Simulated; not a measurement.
C₂H₆BSi (charge +1)

Input file:

```
crystal:
  periodic: [false, false, false]
  atoms:
    - {symbol: B, position_ang: [-1.100797, 0.953215, 0.204518]}
    - {symbol: C, position_ang: [-0.007035, 0.714904, -0.719647]}
    - {symbol: C, position_ang: [-0.401051, -0.531444, 0.355124]}
    - {symbol: Si, position_ang: [1.444608, -0.254364, -0.225092]}
    - {symbol: H, position_ang: [-2.028057, 1.506189, 0.666496]}
    - {symbol: H, position_ang: [-0.353124, 0.481671, -1.732440]}
    - {symbol: H, position_ang: [2.279692, 0.219277, 0.885091]}
    - {symbol: H, position_ang: [1.977036, -1.169620, -1.241320]}
    - {symbol: H, position_ang: [-0.986112, -1.418304, 0.139360]}
    - {symbol: H, position_ang: [-0.175259, -0.339017, 1.417895]}
basis:
  gaussian: {orbitals: def2-TZVPP}
total_charge: 1
hamiltonian: {xc: pbe0, dispersion: d4}
output: {orbitals: {seedname: orbitals}}
```

Run with:

```sh
dft run in.yaml --threads 2 --pin off --events-out ev --progress --plain --max-ram 4352MiB
```

Geometry: PBE0-D4/def2-TZVP.

Theory: RKS PBE0-D4/def2-TZVPP.

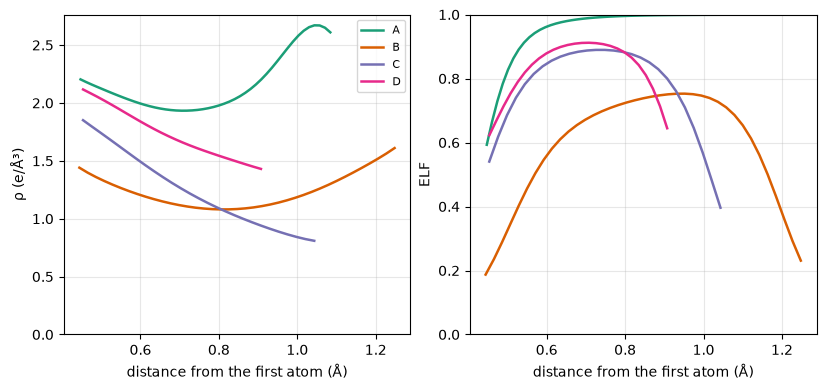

Figure 1. Total electron density and electron localisation function along straight lines between neighbouring atoms. The curves leave out the atomic cores.

Which curve belongs to which contact (C–B, C–C, C–H and C–Si)? The first atom named is at distance zero.

Answer. Curve A: C–H (1.08 Å): ρ is about 2.1 e/Å³ halfway; the ELF climbs to about 1 towards the hydrogen, as it does in any bond to H (a covalent bond by its length). Curve B: C–C (1.69 Å): ρ at the midpoint is about 1.1 e/Å³; the ELF peaks at about 0.75 between the atoms: a covalent bond. Curve C: C–Si (1.81 Å): ρ is about 0.94 e/Å³ halfway; the ELF peaks at about 0.90 between the atoms; localised, covalent bonding. Curve D: C–B (1.45 Å): ρ is about 1.6 e/Å³ halfway; the ELF peaks at about 0.90 between the atoms (localised, covalent bonding).

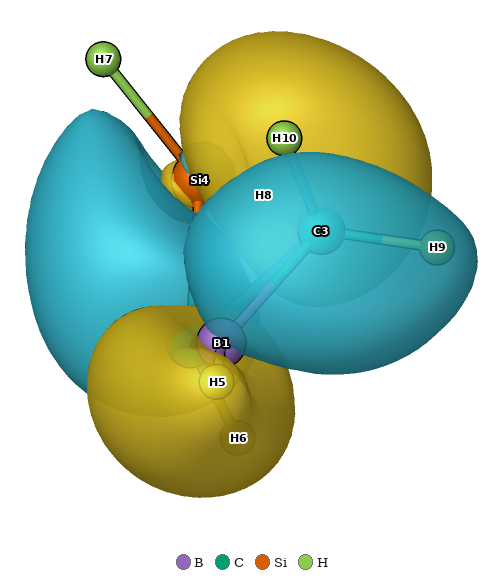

Figure 2. The HOMO at ±0.08 Å⁻³ᐟ² (yellow and cyan are the two phases), seen at an oblique angle.

Where does this orbital lie, and at what energy?

Answer. By Hirshfeld shares it lies mainly on C3 (about 30 %), Si4 (about 25 %), C2 (about 20 %) and B1 (about 15 %). Its energy is −14.23 eV.

Run time: the PBE0-D4/def2-TZVPP run behind this (10 atoms in its input) needed 6 s of wall time on 2 threads of Arm Neoverse N1. The host was shared with other jobs. The program was a development build.
